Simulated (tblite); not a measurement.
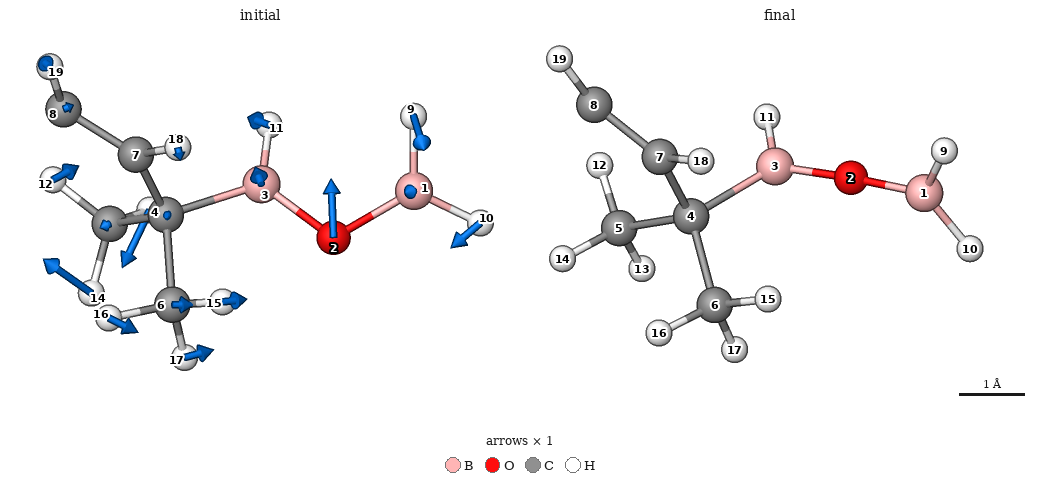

The structure of C5H11B2O (multiplicity 2) before (left) and after (right) a relaxation, at one scale. The blue arrows give the displacements, at their true length.

A ball-and-stick model, seen at a tilt.

Level of theory: GFN2-xTB geometry optimisation, gas phase (tblite). 

What changed between the two?

H14 moves most after the best rigid fit: 1.13 Å. Largest moves by element: H 1.13 Å, O 0.93 Å, B 0.41 Å, C 0.36 Å. Among the contacts that change: B1–O2 1.458 → 1.297 Å, O2–B3 1.430 → 1.296 Å, C4–C7 1.463 → 1.521 Å, C6–H15 1.134 → 1.089 Å. Bond angles that change, for instance: B1–O2–B3 114.9° → 175.7°, C7–C8–H19 116.9° → 140.9°, C5–C4–C7 116.7° → 109.9°. Groups turn about C4–C5 by about 60°, B3–C4 by about 20°. The energy falls by 1.757 eV in 116 geometry steps.

The GFN2-xTB geometry optimisation behind this (19 atoms in its input) took 0.65 s of wall time on one thread of Arm Neoverse V2, with a peak memory of 0.18 GiB. The host was shared with other jobs, which can slow a run.
